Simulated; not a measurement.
A series of calculations on BNH4OF2

**1. Relaxation**

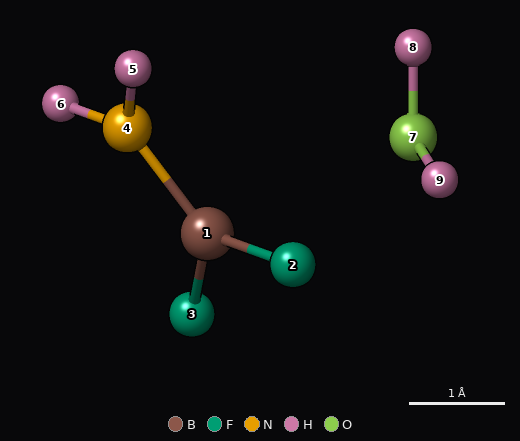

Starting structure of BNH4OF2. Style: ball-and-stick. Shown at a tilt.

The run was meant to prepare an end point of a later path (reaction) calculation, from a guessed geometry; whether the relaxed structure still is that end point isn't judged here.

Level of theory: RKS PBE-D4/def2-SVPD.

The input:
```yaml
crystal:
  periodic: [false, false, false]
  atoms:
    - { symbol: B, position_ang: [-0.08755, -0.207297, -0.139506] }
    - { symbol: F, position_ang: [-0.079292, -0.517096, 1.167269] }
    - { symbol: F, position_ang: [1.094404, 0.057469, -0.726465] }
    - { symbol: "N", position_ang: [-1.270992, -0.302629, -0.892908] }
    - { symbol: H, position_ang: [-2.165707, -0.559302, -0.486092] }
    - { symbol: H, position_ang: [-1.296769, -0.092908, -1.886753] }
    - { symbol: O, position_ang: [-0.210504, 2.180014, 0.913658] }
    - { symbol: H, position_ang: [-1.147533, 2.436877, 0.904416] }
    - { symbol: H, position_ang: [-0.139658, 1.545971, 1.668182] }
basis:
  gaussian: { orbitals: def2-SVPD }
hamiltonian:
  xc: pbe
  dispersion: d4
relax:
  f_tol: 0.03
  max_steps: 50
output:
  orbitals: {}
```

Command:
```bash
dft run input.yaml --threads 4 --pin off --max-ram 5120MiB --backend cpu --events-out ev --progress --plain --runs-dir out
```

Q: What does the optimiser find from here?

A: Over 29 accepted moves (37 points after the start) the energy falls by 1.76 kcal/mol. Largest force component: 0.74 eV/Å at the start, 0.0073 eV/Å at the end. The line search rejected the trial steps at points 10, 12, 13, 17, 21, 25, 27, 34 of the run, counted from 0. The forces were under the threshold at step 14 (counted from 0), but the run went on from there. H9 moves most after the best rigid fit: 1.36 Å. By element the largest moves are H 1.36 Å, O 0.42 Å, F 0.39 Å, B 0.20 Å, N 0.18 Å. Near-neighbour distances that change, for instance: O7–H9 0.988 → 0.973 Å, B1–F2 1.343 → 1.354 Å, B1–F3 1.346 → 1.354 Å, B1–N4 1.406 → 1.400 Å. Cost: 52 s on 4 threads of Arm Neoverse V1 (shared host), peak memory 0.17 GiB.

Step by step:

```tsv
step	E − E(0), kcal/mol	largest force component, eV/Å	note
0	0.00	0.7389	
1	-0.64	0.3150	
2	-0.64	0.4180	
3	-0.81	0.2725	
4	-0.84	0.1548	
5	-0.87	0.0999	
6	-0.90	0.2489	
7	-0.93	0.1883	
8	-0.95	0.0989	
9	-0.95	0.0967	
10	-0.88	0.4568	rejected
11	-0.97	0.0346	
13	-0.97	0.1504	rejected
14	-0.99	0.0129	
16	-1.04	0.1660	
17	-1.01	0.5465	rejected
19	-1.12	0.1067	
20	-1.15	0.3057	
21	-1.12	0.6707	rejected
23	-1.32	0.0764	
24	-1.38	0.3207	
26	-1.48	0.1150	
27	-1.47	0.2671	rejected
28	-1.53	0.0488	
30	-1.61	0.1127	
31	-1.64	0.2648	
33	-1.74	0.0161	
34	-1.69	0.4026	rejected
36	-1.75	0.0597	
37	-1.76	0.0073
```

The structure at the end:

```xyz
9

B    -0.2605   -0.2728   -0.0633
F    -0.4336   -0.6769    1.2174
F     0.9692    0.1785   -0.4074
N    -1.2700   -0.4326   -1.0196
H    -2.1992   -0.7654   -0.7792
H    -1.1590   -0.1313   -1.9833
O    -0.6233    2.2549    0.9351
H    -0.6407    1.9278    1.8510
H     0.3135    2.4590    0.7711
```

After the run, drawn alike:

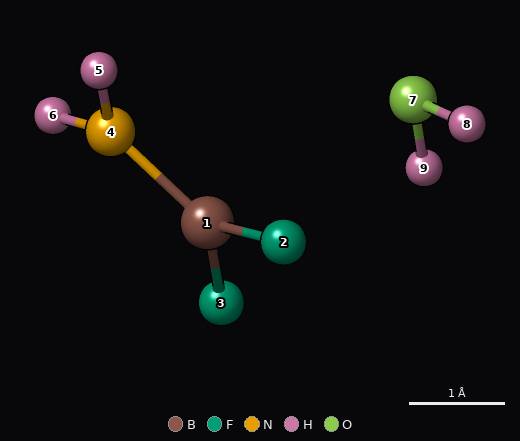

**2. Relaxation**

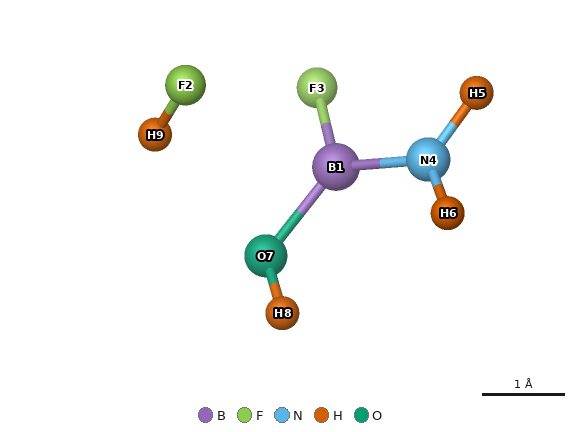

Starting structure of BNH₄OF₂. Style: ball-and-stick. Shown at a tilt.

The run was meant to prepare an end point of a later path (reaction) calculation, from a guessed geometry; whether the relaxed structure still is that end point isn't judged here.

Method: RKS PBE-D4/def2-SVPD.

Input file:
```yaml
crystal:
  periodic: [false, false, false]
  atoms:
    - { symbol: B, position_ang: [-0.18882, 0.51002, -0.363702] }
    - { symbol: F, position_ang: [-0.317615, -0.05944, 2.100678] }
    - { symbol: F, position_ang: [0.942381, -0.235321, -0.414032] }
    - { symbol: "N", position_ang: [-1.38472, -0.017761, -0.897894] }
    - { symbol: H, position_ang: [-1.423318, -0.972079, -1.24625] }
    - { symbol: H, position_ang: [-2.28611, 0.448668, -0.875224] }
    - { symbol: O, position_ang: [-0.021349, 1.81534, 0.110913] }
    - { symbol: H, position_ang: [-0.831808, 2.347771, 0.105434] }
    - { symbol: H, position_ang: [0.207759, 0.703903, 2.001877] }
basis:
  gaussian: { orbitals: def2-SVPD }
hamiltonian:
  xc: pbe
  dispersion: d4
relax:
  f_tol: 0.03
  max_steps: 50
output:
  orbitals: {}
```

Command:
```bash
dft run input.yaml --threads 4 --pin off --max-ram 5120MiB --backend cpu --events-out ev --progress --plain --runs-dir out
```

**Where does the relaxation end?**

The energy falls by 6.84 kcal/mol in 18 accepted moves (23 points after the start). The largest force component goes from 0.44 to 0.0078 eV/Å. The line search rejected the trial steps at points 12, 13, 16, 17, 20 of the run, counted from 0. The forces were under the threshold at step 14 (counted from 0), but the run went on from there. The atom that moves furthest after the best rigid fit is F2 (1.98 Å). By element the largest moves are F 1.98 Å, O 1.14 Å, H 1.01 Å, N 0.56 Å, B 0.54 Å. Among the contacts that change: F2–H9 0.932 → 0.953 Å, B1–O7 1.399 → 1.388 Å, B1–F3 1.356 → 1.349 Å. Bond angles that change, for instance: B1–O7–H8 114.2° → 116.5°.

Step by step:

```json
{"step": "0", "E − E(0), kcal/mol": "0.00", "largest force component, eV/Å": "0.4382", "note": ""}
{"step": "1", "E − E(0), kcal/mol": "-1.41", "largest force component, eV/Å": "1.0793", "note": ""}
{"step": "2", "E − E(0), kcal/mol": "-1.52", "largest force component, eV/Å": "1.7003", "note": ""}
{"step": "3", "E − E(0), kcal/mol": "-3.93", "largest force component, eV/Å": "0.3211", "note": ""}
{"step": "4", "E − E(0), kcal/mol": "-4.60", "largest force component, eV/Å": "0.3500", "note": ""}
{"step": "5", "E − E(0), kcal/mol": "-5.23", "largest force component, eV/Å": "0.2250", "note": ""}
{"step": "6", "E − E(0), kcal/mol": "-5.68", "largest force component, eV/Å": "0.1080", "note": ""}
{"step": "7", "E − E(0), kcal/mol": "-6.00", "largest force component, eV/Å": "0.0837", "note": ""}
{"step": "8", "E − E(0), kcal/mol": "-6.28", "largest force component, eV/Å": "0.0508", "note": ""}
{"step": "9", "E − E(0), kcal/mol": "-6.31", "largest force component, eV/Å": "0.7200", "note": ""}
{"step": "10", "E − E(0), kcal/mol": "-6.49", "largest force component, eV/Å": "0.1550", "note": ""}
{"step": "11", "E − E(0), kcal/mol": "-6.62", "largest force component, eV/Å": "0.1298", "note": ""}
{"step": "12", "E − E(0), kcal/mol": "-6.61", "largest force component, eV/Å": "0.5811", "note": "rejected"}
{"step": "13", "E − E(0), kcal/mol": "-5.92", "largest force component, eV/Å": "0.6697", "note": "rejected"}
{"step": "14", "E − E(0), kcal/mol": "-6.68", "largest force component, eV/Å": "0.0212", "note": ""}
{"step": "15", "E − E(0), kcal/mol": "-6.75", "largest force component, eV/Å": "0.1128", "note": ""}
{"step": "16", "E − E(0), kcal/mol": "-6.74", "largest force component, eV/Å": "0.4079", "note": "rejected"}
{"step": "17", "E − E(0), kcal/mol": "-6.74", "largest force component, eV/Å": "0.1434", "note": "rejected"}
{"step": "18", "E − E(0), kcal/mol": "-6.78", "largest force component, eV/Å": "0.0256", "note": ""}
{"step": "19", "E − E(0), kcal/mol": "-6.82", "largest force component, eV/Å": "0.0494", "note": ""}
{"step": "20", "E − E(0), kcal/mol": "-6.81", "largest force component, eV/Å": "0.2255", "note": "rejected"}
{"step": "21", "E − E(0), kcal/mol": "-6.83", "largest force component, eV/Å": "0.0466", "note": ""}
{"step": "22", "E − E(0), kcal/mol": "-6.83", "largest force component, eV/Å": "0.0623", "note": ""}
{"step": "23", "E − E(0), kcal/mol": "-6.84", "largest force component, eV/Å": "0.0078", "note": ""}
```

The structure at the end:

```xyz
9

B    -0.5156    0.0816   -0.3441
F     0.9297    1.2727    2.8803
F     0.4335   -0.8733   -0.2608
N    -1.3990    0.1014   -1.4405
H    -1.3344   -0.5952   -2.1784
H    -2.1403    0.7816   -1.5800
O    -0.5292    0.9893    0.7059
H    -1.2009    1.6875    0.6653
H     0.4526    1.0954    2.0742
```

The end point in the same view:

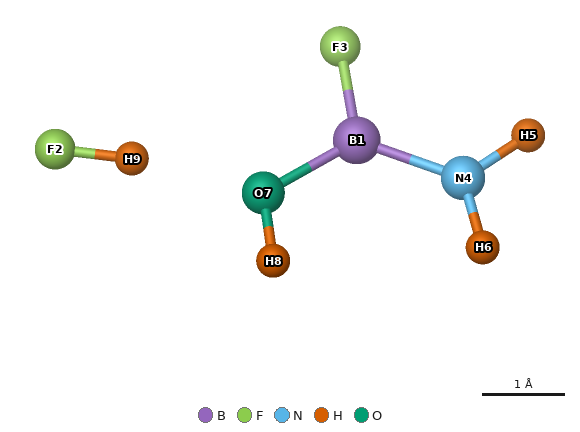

Limits of the set-up: the start holds two separate molecules, 2.2 Å apart at their closest, whose relative position is a soft coordinate.

**3. Path**

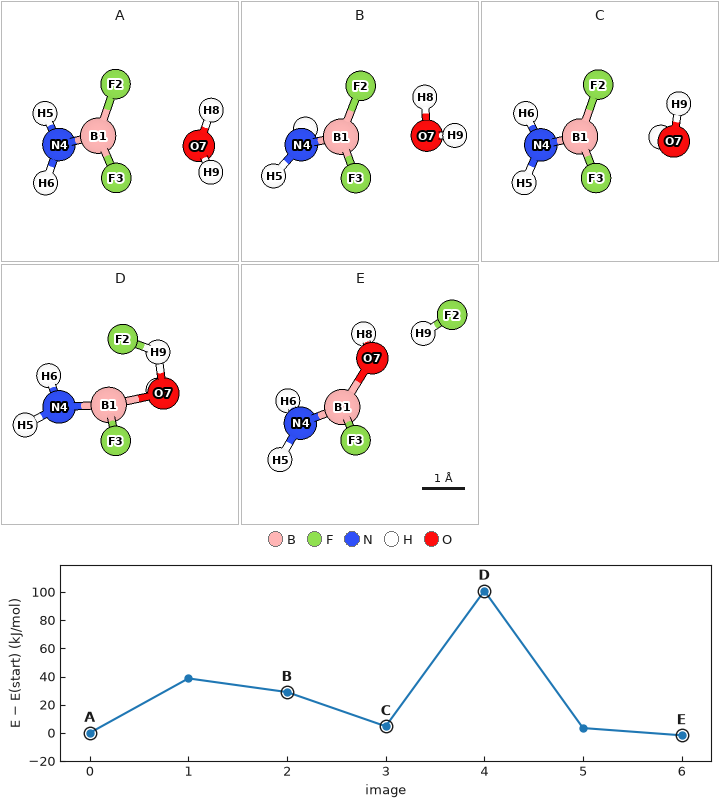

NEB run on BNH4OF2, made up at the start of BNH₂F₂ and H₂O. Images are numbered from 0 (start) to 6 (end). Frames A to E are images 0, 2, 3, 4, 6. The picture is a ball-and-stick view, seen at a tilt.

Computed with RKS PBE-D4/def2-SVPD. Settings: 5 movable images; climbing image; force threshold 0.05 eV/Å; iteration limit 60; starting path through a guess of the saddle point.

> Describe the mechanism and the energy profile.

The highest point, image 4, lies 100.8 kJ/mol above the start and 102.6 kJ/mol above the end; the end is at −1.7 kJ/mol relative to the start. The profile has 2 maxima (images 1, 4) with a dip at image 3 (+4.7 kJ/mol), so the process runs in steps. The path has more than one stage, and so few images may leave a stage unresolved. Breaking: B1–F2 (1.35 → 1.76 at the top → 3.73 Å), O7–H9 (0.97 → 1.18 at the top → 1.69 Å). Forming: B1–O7 (2.74 → 1.54 at the top → 1.39 Å), F2–H9 (3.25 → 1.22 at the top → 0.95 Å). The band converged in 46 iterations. The largest component of the band force went from 69 to 0.021 eV/Å. The climbing image converged on the top of the path. Its curvatures weren't checked.

Limits of the set-up: the start holds two separate molecules, 2.6 Å apart at their closest, whose relative position is a soft coordinate.
